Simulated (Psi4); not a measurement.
# UDSD-PBEP86/6-311+G(d,p) (density fitting for correlation) run of SiNH4O (SMILES N[SiH]O)

Aim: the vertical doublet–quartet gap of SiNH4O at UDSD-PBEP86/6-311+G** (density fitting for correlation), from 2 runs. 

The calculation is run with Psi4 1.11.

2 further runs of the same task are left out: 1 that didn't finish, 1 set aside as unsound or not needed. Runs told in other sessions of the task aren't counted.

## Step 1: The system as given

The species is SiNH4O (7 atoms), meant as a doublet with charge 0. SMILES: `N[SiH]O`. Geometry: relaxed at PBE0-D4/def2-TZVP. This is one conformer, not always the lowest.

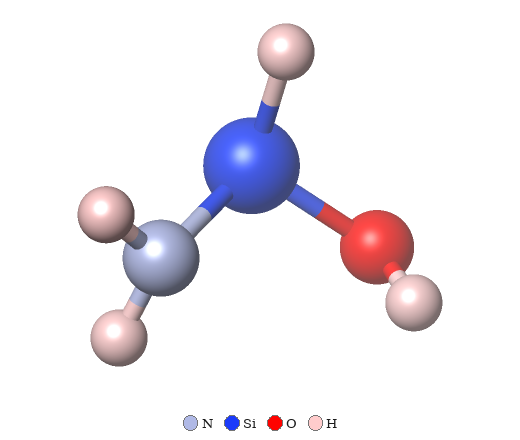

The structure, seen from a chosen angle (nitrogen light blue, silicon blue, oxygen red, hydrogen pink).

## Step 2: The energy at UDSD-PBEP86/6-311+G(d,p) (density fitting for correlation)

File input.json:

```json
{
  "schema_name": "qcschema_input",
  "schema_version": 1,
  "molecule": {
    "schema_name": "qcschema_molecule",
    "schema_version": 2,
    "symbols": ["N", "Si", "O", "H", "H", "H", "H"],
    "geometry": [-1.31317068, 1.03613683, -1.08697047, 0.55387873, 0.30046645, 1.47644302, 3.06683653, -1.27065185, 0.51079297, -0.67255353, 2.20738909, -2.44681739, -3.1857003, 1.27216363, -0.81806244, -1.13213492, -1.25080972, 3.14582708, 2.79849542, -2.42338478, -0.86738429],
    "molecular_charge": 0,
    "molecular_multiplicity": 2,
    "fix_symmetry": "c1"
  },
  "driver": "energy",
  "model": {
    "method": "dsd-pbep86",
    "basis": "6-311+G**"
  },
  "keywords": {
    "reference": "uks",
    "puream": true,
    "e_convergence": 1e-09,
    "d_convergence": 1e-08,
    "scf_type": "pk",
    "dft_radial_points": 99,
    "dft_spherical_points": 590,
    "num_frozen_docc": 7,
    "maxiter": 100
  }
}
```

Started as:

```bash
$ psi4 --qcschema input.json -n 1 --memory 2200MB
```

stdout:

```text
[...]
  Running in c1 symmetry.
[...]
  Nuclear repulsion =  111.033668838006434
[...]
  Multiplicity = 2
[...]
  Nalpha       = 17
  Nbeta        = 16
[...]
    Number of basis functions: 98
[...]
   @UKS iter   1:  -420.93792040744381   -5.46607e-01   7.72677e-03 DIIS/ADIIS
[...]
   @UKS iter  13:  -421.16126363275782   -1.52340e-11   9.18776e-09 DIIS
[...]
   @S^2 Observed:                7.531881873E-01
[...]
    Orbital Energies [Eh]
    ---------------------
    Alpha Occupied:
       1A    -67.870175     2A    -20.056675     3A    -15.116824
       4A     -5.857510     5A     -4.052885     6A     -4.047204
       7A     -4.045947     8A     -1.232564     9A     -1.058059
      10A     -0.692669    11A     -0.622341    12A     -0.605412
      13A     -0.504299    14A     -0.488316    15A     -0.443564
      16A     -0.407632    17A     -0.275326
    Alpha Virtual:
      18A      0.036514    19A      0.048553    20A      0.061155
      21A      0.069485    22A      0.126064    23A      0.132283
      24A      0.149895    25A      0.162808    26A      0.181895
[...]
  @UKS Final Energy:  -421.16126363275782
   => Energetics <=
    Nuclear Repulsion Energy =            111.0336688380064345
    One-Electron Energy =                -802.3764686747272208
    Two-Electron Energy =                 280.9780119976710466
    DFT Exchange-Correlation Energy =     -10.7964757937080797
    Empirical Dispersion Energy =           0.0000000000000000
    VV10 Nonlocal Energy =                  0.0000000000000000
    Total Energy =                       -421.1612636327578230
  UHF NO Occupations:
  HONO-2 :   15  A 1.9996700
  HONO-1 :   16  A 1.9989025
[...]
 Multipole Moments:
 ------------------------------------------------------------------------------------
     Multipole            Electronic (a.u.)      Nuclear  (a.u.)        Total (a.u.)
 ------------------------------------------------------------------------------------
 L = 1.  Multiply by 2.5417464519 to convert [e a0] to [Debye]
 Dipole X            :          1.8003609           -2.4866306           -0.6862697
 Dipole Y            :          0.3938578           -0.1750497            0.2188080
 Dipole Z            :          0.9706852           -1.5405283           -0.5698431
 Magnitude           :                                                    0.9184576
[...]
```

The result, in JSON:

```text
{
 "driver": "energy",
 "model": {
  "method": "dsd-pbep86",
  "basis": "6-311+G**"
 },
 "success": true,
 "return_result": -421.411883079969,
 "properties": {
  "calcinfo_nbasis": 98,
  "calcinfo_nmo": 98,
  "calcinfo_nalpha": 17,
  "calcinfo_nbeta": 16,
  "calcinfo_natom": 7,
  "nuclear_repulsion_energy": 111.03366883800643,
  "return_energy": -421.411883079969,
  "scf_one_electron_energy": -802.3764686747272,
  "scf_two_electron_energy": 280.97801199767105,
  "scf_xc_energy": -10.79647579370808,
  "scf_dipole_moment": [-0.6862697416162877, 0.2188080175182845, -0.5698431160346873],
  "scf_total_energy": -421.1612636327578,
  "scf_iterations": 13
 }
}
```

Run time: 16 s. Hardware: 1 thread of Intel Xeon 6975P-C (Granite Rapids), shared host; peak memory 0.85 GiB.

## Step 3: The quartet

File h4nosi.xyz:

```xyz
7
H4NOSi
N     -0.694900     0.548300    -0.575200
Si     0.293100     0.159000     0.781300
O      1.622900    -0.672400     0.270300
H     -0.355900     1.168100    -1.294800
H     -1.685800     0.673200    -0.432900
H     -0.599100    -0.661900     1.664700
H      1.480900    -1.282400    -0.459000
```

File run_ase.py:

```python
import numpy as np
from ase.calculators.psi4 import Psi4
from ase.io import read

a = read('h4nosi.xyz')
calc = Psi4(atoms=a, method='dsd-pbep86', basis='6-311+G**', memory='2200MB', num_threads=1, charge=0, multiplicity=4, label='psi4-calc', reference='uks')
calc.psi4.set_options({'puream': True, 'e_convergence': 1e-09, 'd_convergence': 1e-08, 'scf_type': 'pk', 'dft_radial_points': 99, 'dft_spherical_points': 590, 'num_frozen_docc': 7, 'maxiter': 100})
a.calc = calc

print(f'energy: {a.get_potential_energy():.6f} eV')
```

Started as:

```bash
$ python run_ase.py
```

psi4-calc.dat:

```text
[...]
  Running in c1 symmetry.
[...]
  Nuclear repulsion =  111.033668793337753
[...]
  Multiplicity = 4
[...]
  Nalpha       = 18
  Nbeta        = 15
[...]
    Number of basis functions: 98
[...]
   @UKS iter   1:  -420.62765625570438   -2.36340e-01   7.36280e-03 ADIIS/DIIS
[...]
   @UKS iter  28:  -420.88809636155520   -9.09495e-13   6.04305e-09 DIIS
[...]
   @S^2 Observed:                3.789562403E+00
[...]
    Orbital Energies [Eh]
    ---------------------
    Alpha Occupied:
       1A    -67.921100     2A    -20.224868     3A    -15.216767
       4A     -5.911109     5A     -4.104985     6A     -4.101752
       7A     -4.099061     8A     -1.400744     9A     -1.156471
      10A     -0.803926    11A     -0.712036    12A     -0.698584
      13A     -0.671583    14A     -0.619071    15A     -0.542613
      16A     -0.519111    17A     -0.333164    18A     -0.114866
    Alpha Virtual:
      19A      0.010609    20A      0.037047    21A      0.045532
      22A      0.080683    23A      0.093253    24A      0.110299
      25A      0.123123    26A      0.142274    27A      0.156221
[...]
  @UKS Final Energy:  -420.88809636155520
   => Energetics <=
    Nuclear Repulsion Energy =            111.0336687933377533
    One-Electron Energy =                -799.5569373181572246
    Two-Electron Energy =                 278.3784658644349292
    DFT Exchange-Correlation Energy =     -10.7432937011706038
    Empirical Dispersion Energy =           0.0000000000000000
    VV10 Nonlocal Energy =                  0.0000000000000000
    Total Energy =                       -420.8880963615551991
  UHF NO Occupations:
  HONO-2 :   16  A 1.0000000
  HONO-1 :   17  A 1.0000000
[...]
 Multipole Moments:
 ------------------------------------------------------------------------------------
     Multipole            Electronic (a.u.)      Nuclear  (a.u.)        Total (a.u.)
 ------------------------------------------------------------------------------------
 L = 1.  Multiply by 2.5417464519 to convert [e a0] to [Debye]
 Dipole X            :          1.4027707           -2.4866306           -1.0838599
 Dipole Y            :          1.3457485           -0.1750498            1.1706988
 Dipole Z            :          1.9100122           -1.5405283            0.3694839
 Magnitude           :                                                    1.6376221
[...]
```

Standard output:

```text
energy: -11459.758278 eV
```

Wall time 30 s (1 thread of Intel Xeon 6975P-C (Granite Rapids), shared host); peak memory 0.87 GiB.

## Step 4: Summary of results

Level: UDSD-PBEP86/6-311+G** (density fitting for correlation), 7 core orbitals frozen.

```
                                                         quantity          value
                                            doublet: total energy  -421.41188 Eh
doublet: HOMO energy (SCF part's orbitals) (highest over α and β)       -7.49 eV
 doublet: LUMO energy (SCF part's orbitals) (lowest over α and β)        0.15 eV
                                                    doublet: ⟨S²⟩          0.753
                                            quartet: total energy  -421.13835 Eh
quartet: HOMO energy (SCF part's orbitals) (highest over α and β)       -3.13 eV
                                                    quartet: ⟨S²⟩          3.790
                 vertical energy of the quartet above the doublet       7.443 eV
```

In words: At this shape the quartet lies 7.44 eV (718 kJ/mol) above the doublet.
